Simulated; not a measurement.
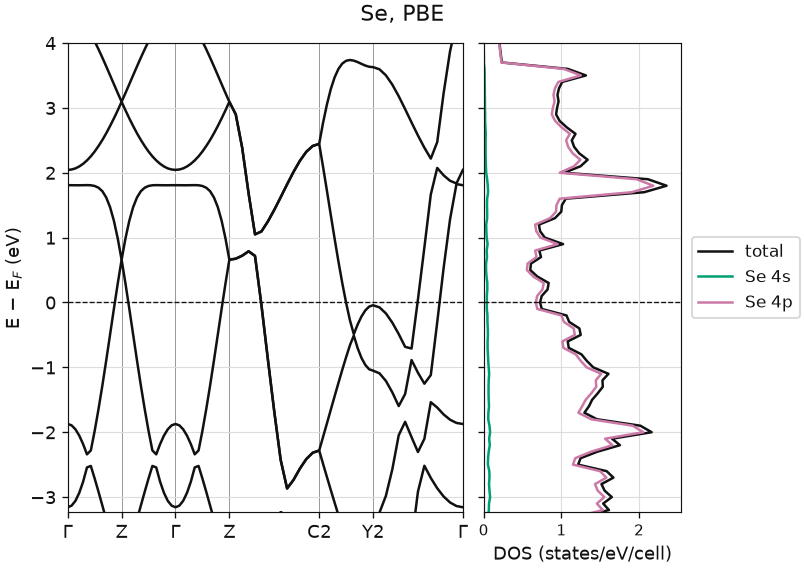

Write a caption that states what the plot shows.

Band structure and density of states of Se (sheet), 2 atoms in the cell. Level of theory: DFT PBE, scalar-relativistic, plane waves, PAW, no spin polarisation, 20×12×1 k mesh, Gaussian smearing of 0.1 eV. Energies are counted from the Fermi level. The path runs straight from each named point to the next. The partial curves are projected on Löwdin-orthogonalised atomic shells.

A metal: 3 bands cross the Fermi level along this path. At Γ the nearest levels lie 1.87 eV below and 1.81 eV above the Fermi level. The density of states at the Fermi level is about 0.82 per eV and cell (mean within 0.25 eV), or 0.41 per atom. By projected weight, the states within 0.3 eV of the Fermi level are Se 4p almost alone.

The structure is an invented one, so it need not be a known or stable phase.

Run time: the PBE single point behind this (2 atoms in its input) took 2.1 min on one thread of Intel Xeon at 2.7 GHz, with a peak memory of 0.92 GiB. The host was shared with other jobs. The program was a development build.
